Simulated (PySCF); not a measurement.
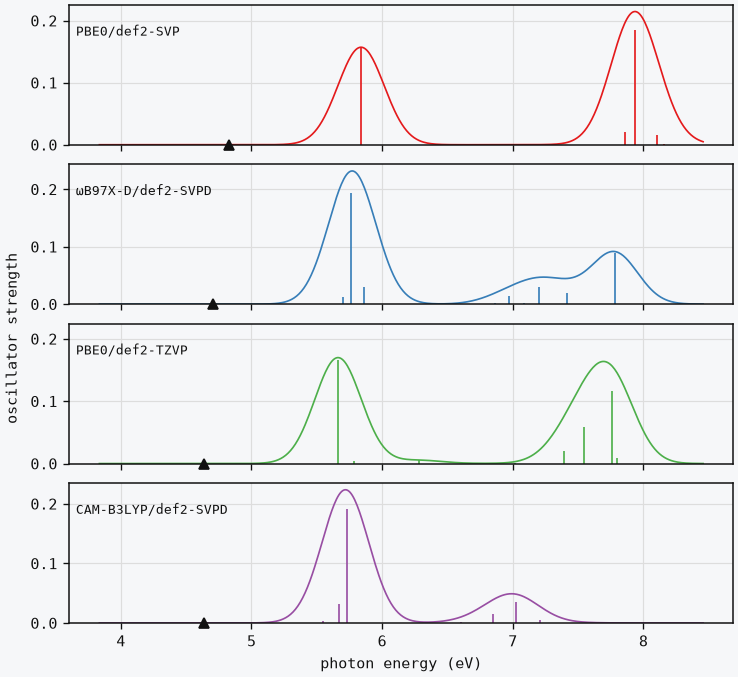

Vertical TDDFT spectra of C₄H₇FSe, SMILES C[Se]/C(C)=C/F at one geometry and several levels (PySCF 2.14.0, at a PBE0-D3(BJ)/def2-SVP geometry (no frequency check)); sticks with Gaussians of 1/e half-width 0.25 eV, the triangle marks S1, which has the same leading orbital pair at all these levels. Only the lowest states were computed, so the high end is incomplete.

How far does S1 move with the level of theory?

From lowest to highest: PBE0/def2-TZVP 4.64 eV, CAM-B3LYP/def2-SVPD 4.64 eV, ωB97X-D/def2-SVPD 4.71 eV, PBE0/def2-SVP 4.83 eV; a spread of 0.19 eV.

Caveats, for all or some of the runs: core orbitals are frozen in the response; def2-SVP has no diffuse functions, so states with Rydberg character are missing or too high; def2-TZVP has no diffuse functions, so states with Rydberg character are missing or too high; one conformer of a flexible molecule; spin-orbit coupling is left out, and with Se it can shift these levels and split any degenerate set; states above the negative HOMO energy depend on the basis.

Wall times with 13 atoms in the input: TDDFT PBE0/def2-SVP, 11 s; TDDFT PBE0/def2-TZVP, 27 s; TDDFT wB97X-D/def2-SVPD, 42 s; TDDFT CAM-B3LYP/def2-SVPD, 43 s. They ran on one thread (processor not recorded). This isn't a like-for-like benchmark.
